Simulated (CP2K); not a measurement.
# CH2FO2S− (SMILES O=S([O-])CF): IPEA1-xTB

Aim: the energy difference between two shapes of CH2FO2S− at IPEA1-xTB, from 2 runs. 

The results are computed with CP2K 2026.2.

## Step 1: The molecule

CH2FO2S−: 7 atoms, total charge -1, spin state singlet. SMILES: `O=S([O-])CF`. The shape is that of a GFN2-xTB optimisation.

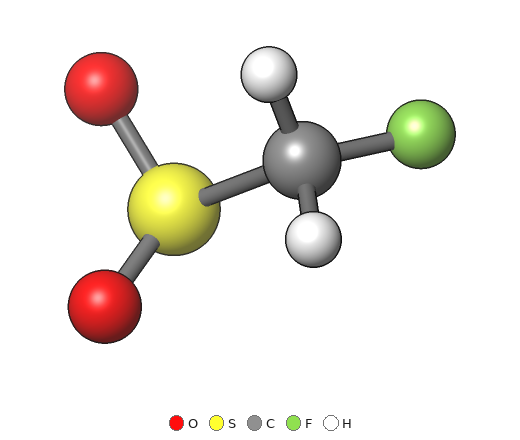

Viewed from a chosen angle; oxygen red, sulfur yellow, carbon grey, fluorine green, hydrogen white.

## Step 2: Energy and gradient at IPEA1-xTB

gas.inp reads:

```
&FORCE_EVAL
    METHOD Quickstep
    &DFT
        CHARGE -1
        &QS
            METHOD XTB
            EPS_DEFAULT 1.0E-10
            &XTB
                GFN_TYPE TBLITE
                &TBLITE
                    METHOD IPEA1
                &END TBLITE
                CHECK_ATOMIC_CHARGES F
            &END XTB
        &END QS
        &POISSON
            PERIODIC NONE
            POISSON_SOLVER ANALYTIC
        &END POISSON
        # SCF settings
        &SCF
            SCF_GUESS ATOMIC
            EPS_SCF 1.0E-07
            MAX_SCF 150
            ADDED_MOS 8
            &DIAGONALIZATION
                ALGORITHM STANDARD
            &END DIAGONALIZATION
            &MIXING
                METHOD DIRECT_P_MIXING
                ALPHA 0.4
            &END MIXING
            &SMEAR ON
                METHOD FERMI_DIRAC
                ELECTRONIC_TEMPERATURE [K] 300
            &END SMEAR
        &END SCF
        # extra output
        &PRINT
            &MOMENTS
                PERIODIC F
                REFERENCE COM
                MAX_MOMENT 1
            &END MOMENTS
            &MO ON
                ENERGIES T
                OCCUPATION_NUMBERS T
                NDIGITS 6
                &EACH
                    QS_SCF 0
                &END EACH
                ADD_LAST NUMERIC
            &END MO
            &HIRSHFELD OFF
            &END HIRSHFELD
        &END PRINT
    &END DFT
    &SUBSYS
        # box in angstrom
        &CELL
            ABC 18.8 18.4 19.4
            PERIODIC NONE
        &END CELL
        &COORD
            O      7.989265    10.386470    10.260240
            S      9.474575    10.287630    10.274040
            O      9.977435     9.473270    11.410140
            C      9.695225     9.016240     8.778180
            F     10.810735     9.268600     7.989860
            H      9.805465     8.013530     9.193830
            H      8.817885     9.093220     8.134090
        &END COORD
    &END SUBSYS
    # extra output
    &PRINT
        &FORCES ON
        &END FORCES
    &END PRINT
&END FORCE_EVAL

&GLOBAL
    PROJECT gas
    RUN_TYPE ENERGY_FORCE
    PRINT_LEVEL MEDIUM
&END GLOBAL
```

Command:

```bash
$ OMP_NUM_THREADS=1 cp2k.psmp -i gas.inp > gas.out 2>&1
```

The program printed, shortened:

```text
CP2K| version string:                                       CP2K version 2026.2
[...]
 GLOBAL| Method name                                                        CP2K
[...]
 GLOBAL| Run type                                                   ENERGY_FORCE
[...]
                             - Atoms:                                          7
[...]
                             - Spherical basis functions:                     33
[...]
 Number of electrons:                                                         32
[...]
  *** SCF run converged in    27 steps ***
[...]
  Fermi energy:                                                -0.08410911474291
[...]
 TB_DIPOLE| Moment [Debye]          0.95666951       0.30802781      -1.71677350
 TB_DIPOLE| Derivative [a.u.]       0.00000000       0.00000000       0.00000000
[...]
 ENERGY| Total FORCE_EVAL ( QS ) energy [hartree]            -22.336332491860222
 FORCES| Atomic forces [hartree/bohr]
 FORCES|   Atom     x               y               z               |f|
 FORCES|      1  2.19419331E-03  5.37217116E-03 -2.26978887E-03   6.23110334E-03
 FORCES|      2 -3.82376280E-03 -3.02278560E-02 -1.70631142E-02   3.49212586E-02
 FORCES|      3  4.32384990E-03  4.41762647E-03 -2.77328934E-03   6.77511885E-03
 FORCES|      4 -1.51626611E-03  1.16795020E-02  1.01880211E-02   1.55725914E-02
 FORCES|      5 -7.33029027E-04  2.95458255E-03  4.77756617E-03   5.66498263E-03
 FORCES|      6 -8.87700116E-04  3.95391776E-03  2.95355660E-03   5.01447642E-03
 FORCES|      7  4.42714853E-04  1.85005605E-03  4.18704852E-03   4.59892152E-03
 FORCES| Sum     1.10859672E-16 -8.86877377E-17  3.29597460E-17
 FORCES| Total atomic force                                       1.45745417E-16
[...]
```

Wall time 1 s (1 thread of Intel Xeon Platinum 8488C (Sapphire Rapids), shared host); peak memory 0.19 GiB.

## Step 3: The distorted shape at the same level

calc.inp reads:

```
&GLOBAL
  PROJECT calc
  RUN_TYPE ENERGY_FORCE
  PRINT_LEVEL MEDIUM
&END GLOBAL

&FORCE_EVAL
  METHOD QS
  &DFT
    CHARGE -1
    MULTIPLICITY 1
    ! Quickstep
    &QS
      METHOD XTB
      EPS_DEFAULT 1.0E-10
      &XTB
        GFN_TYPE TBLITE
        &TBLITE
          METHOD IPEA1
        &END TBLITE
        CHECK_ATOMIC_CHARGES F
      &END XTB
    &END QS
    &POISSON
      PERIODIC NONE
      POISSON_SOLVER ANALYTIC
    &END POISSON
    &SCF
      SCF_GUESS ATOMIC
      EPS_SCF 1.0E-07
      MAX_SCF 150
      ADDED_MOS 8
      &DIAGONALIZATION
        ALGORITHM STANDARD
      &END DIAGONALIZATION
      &MIXING
        METHOD DIRECT_P_MIXING
        ALPHA 0.4
      &END MIXING
      &SMEAR ON
        METHOD FERMI_DIRAC
        ELECTRONIC_TEMPERATURE [K] 300
      &END SMEAR
    &END SCF
    ! extra output
    &PRINT
      &MOMENTS
        PERIODIC F
        REFERENCE COM
        MAX_MOMENT 1
      &END MOMENTS
      &MO ON
        ENERGIES T
        OCCUPATION_NUMBERS T
        NDIGITS 6
        &EACH
          QS_SCF 0
        &END EACH
        ADD_LAST NUMERIC
      &END MO
      &HIRSHFELD OFF
      &END HIRSHFELD
    &END PRINT
  &END DFT
  ! structure
  &SUBSYS
    ! vacuum box
    &CELL
      ABC [angstrom] 18.7 18.3 19.5
      PERIODIC NONE
    &END CELL
    &COORD
      O      7.975438    10.313842    10.230305
      S      9.579263    10.243476    10.293284
      O     10.155063     9.449286    11.515635
      C      9.717638     8.986908     8.779527
      F     10.724562     9.205108     7.984365
      H      9.951969     7.986158     9.161726
      H      8.875762     9.146094     8.031761
    &END COORD
  &END SUBSYS
  ! extra output
  &PRINT
    &FORCES ON
    &END FORCES
  &END PRINT
&END FORCE_EVAL
```

Command:

```bash
$ OMP_NUM_THREADS=1 cp2k.psmp -i calc.inp > calc.out 2>&1
```

The program printed, shortened:

```text
CP2K| version string:                                       CP2K version 2026.2
[...]
 GLOBAL| Method name                                                        CP2K
[...]
 GLOBAL| Run type                                                   ENERGY_FORCE
[...]
                             - Atoms:                                          7
[...]
                             - Spherical basis functions:                     33
[...]
 Number of electrons:                                                         32
[...]
  *** SCF run converged in    56 steps ***
[...]
  Fermi energy:                                                -0.09768421565480
[...]
 TB_DIPOLE| Moment [Debye]          1.45703685      -0.00268671      -2.42434561
 TB_DIPOLE| Derivative [a.u.]       0.00000000       0.00000000       0.00000000
[...]
 ENERGY| Total FORCE_EVAL ( QS ) energy [hartree]            -22.299856349203605
 FORCES| Atomic forces [hartree/bohr]
 FORCES|   Atom     x               y               z               |f|
 FORCES|      1  8.65297380E-02 -7.76050557E-04  1.00739572E-02   8.71176356E-02
 FORCES|      2 -6.18476888E-02 -5.58921898E-02  1.90490752E-02   8.55098869E-02
 FORCES|      3 -2.92166884E-02  3.54376539E-02 -6.26398903E-02   7.76736638E-02
 FORCES|      4 -4.52480874E-02  3.85289376E-03  1.39878232E-02   4.75172958E-02
 FORCES|      5  7.77733811E-02  3.08210294E-02 -3.60179304E-02   9.10819740E-02
 FORCES|      6 -2.77504146E-02  1.26176251E-03  9.59115876E-03   2.93882269E-02
 FORCES|      7 -2.40239968E-04 -1.47050992E-02  4.59558063E-02   4.82517750E-02
 FORCES| Sum    -1.09124949E-16 -3.55618313E-16 -9.02056208E-17
 FORCES| Total atomic force                                       3.82765846E-16
[...]
```

Run time: 1 s. Hardware: 1 thread of Intel Xeon Platinum 8488C (Sapphire Rapids), shared host; peak memory 0.19 GiB.

## Step 4: Summary of results

Level: IPEA1-xTB.

| quantity | value |
| --- | --- |
| first shape: total energy | -22.33633 Eh |
| first shape: HOMO energy | -5.57 eV |
| first shape: LUMO energy | -1.41 eV |
| first shape: HOMO–LUMO gap | 4.16 eV |
| first shape: largest force on an atom | 1.796 eV/Å |
| distorted shape: total energy | -22.29986 Eh |
| distorted shape: HOMO energy | -5.70 eV |
| distorted shape: LUMO energy | -1.78 eV |
| distorted shape: HOMO–LUMO gap | 3.92 eV |
| distorted shape: largest force on an atom | 4.684 eV/Å |
| energy change with the atoms displaced | 0.993 eV |

In words: With the atoms displaced the energy rises by 0.99 eV (22.9 kcal/mol). The first shape isn't relaxed at this level, so the change isn't measured from a minimum. The largest force (first shape) is 1.80 eV/Å: the shape isn't a stationary point for this species at this level. Mulliken charges (first shape) run from -0.43 on O1 to +0.12 on S2. Mulliken charges (distorted shape) run from -0.47 on O1 to +0.11 on S2.
